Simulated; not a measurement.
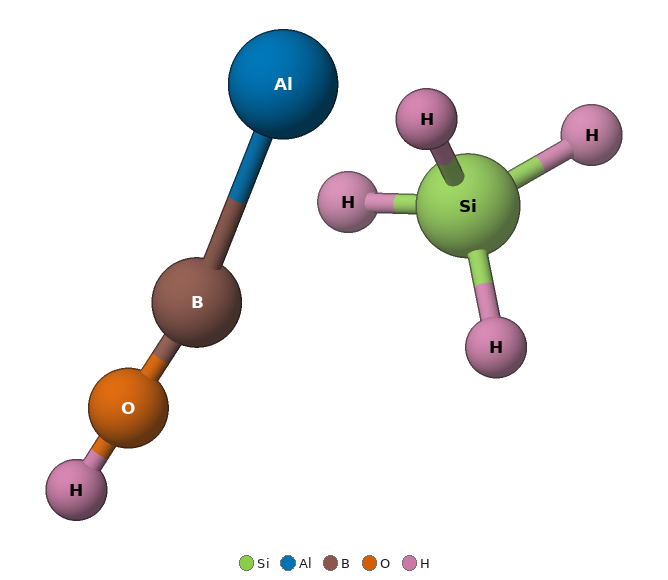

Charge +1, singlet. The geometry was computed by an optimisation with PBE0-D4/def2-TZVP. No frequency run is at hand to confirm it as a minimum. Properties computed with RKS B3LYP-D4/def2-TZVPP.

Computed properties:

The species is AlBH₅OSi⁺.
- dispersion correction: −30.8 kJ/mol

The B3LYP-D4/def2-TZVPP run behind this (9 atoms in its input) took 3.2 s on 2 threads of Arm Neoverse V2. The host was shared, and the program was a development build.
